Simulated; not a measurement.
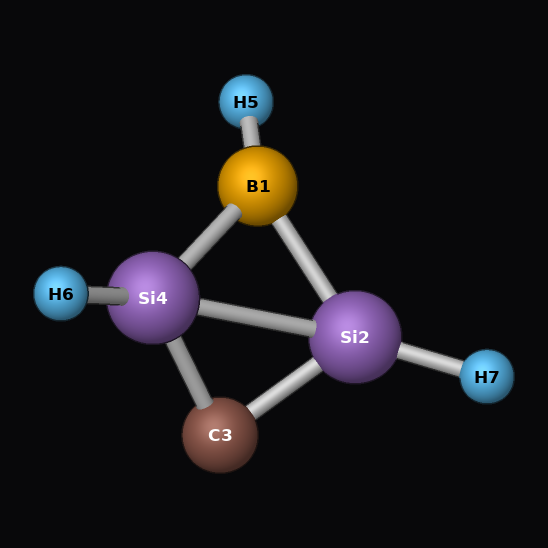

The questions are on Mulliken charges. The geometry was computed by an optimisation with PBE0-D4/def2-TZVP. No frequency run is at hand to confirm it as a minimum. Level of theory: RKS PBE0-D4/def2-TZVP.

Which atom carries the highest charge (most positive or least negative)?

Answer. Si2, Si4 (0.15 e).

And the lowest?

Answer. C3 (−0.26 e).

List the Mulliken charges.

| atom | value (e) |
| --- | --- |
| B1 | −0.12 |
| Si2 | 0.15 |
| C3 | −0.26 |
| Si4 | 0.15 |
| H5 | 0.06 |
| H6 | 0.02 |
| H7 | 0.02 |

Mulliken values depend strongly on the basis set and can even reverse the polarity of a bond.

The PBE0-D4/def2-TZVP run behind this (7 atoms in its input) needed 24 s of wall time on 2 threads of Arm Neoverse V1. The host was shared with other jobs. The program was a development build.
